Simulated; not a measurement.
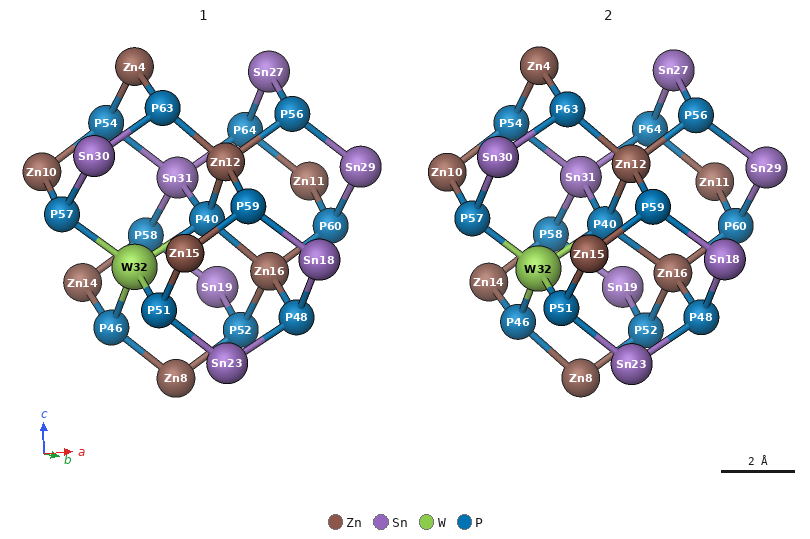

Two geometries of a defect cell of composition Zn$_{16}$Sn$_{15}$WP$_{32}$, drawn at one scale. One is the start of a relaxation, the other its converged end. Style: ball-and-stick. Shown: the atoms within 5.0 Å of the atom that moves most (axes of the cell of the calculation (origin shifted)), from a free direction.

The calculation used DFT, PBEsol, PAW, plane waves. Settings: plane-wave cutoff 420 eV; k-point mesh 1 × 1 × 1; mesh shifted by (0.25, 0.25, 0.25); collinear spin; atoms relaxed in a fixed cell; force threshold 0.03 eV/Å; at most 80 steps.

Which one is relaxed?

Structure 2 is the relaxed one. The atoms of the start lie slightly off their symmetric places, so part of the fall in energy undoes that. The atom that moves furthest is P40 (0.26 Å along [−1 −1 −1]). By element the largest moves are P 0.26 Å, Zn 0.07 Å, Sn 0.06 Å, W 0.06 Å. The cell doesn't change. Some distances before and after: W32–P46 2.580 → 2.346 Å, W32–P40 2.540 → 2.337 Å, W32–P57 2.532 → 2.342 Å, W32–P51 2.522 → 2.344 Å. Among the angles between lasting bonds that change: Zn12–P40–W32 107.2° → 113.3°, Zn12–P40–Zn16 115.5° → 109.5°, P40–Zn12–P56 109.2° → 114.8°. The energy falls by 1.273 eV per cell of the calculation in 4 geometry steps. The largest force component goes from 1.7 to 0.029 eV/Å.

Cost: the run behind this (64 atoms in its input, 2 SCF iterations) needed 8.4 s of wall time on one NVIDIA GB200 GPU, with 8 threads of Arm Neoverse V2. Launch command: `dft run in.yaml --threads 8 --pin off --max-ram 118750MiB --runs-dir r --events-out ev --progress --plain --backend cuda --devices 0, --max-vram 170GiB`. The host was shared, and the program was a development build.
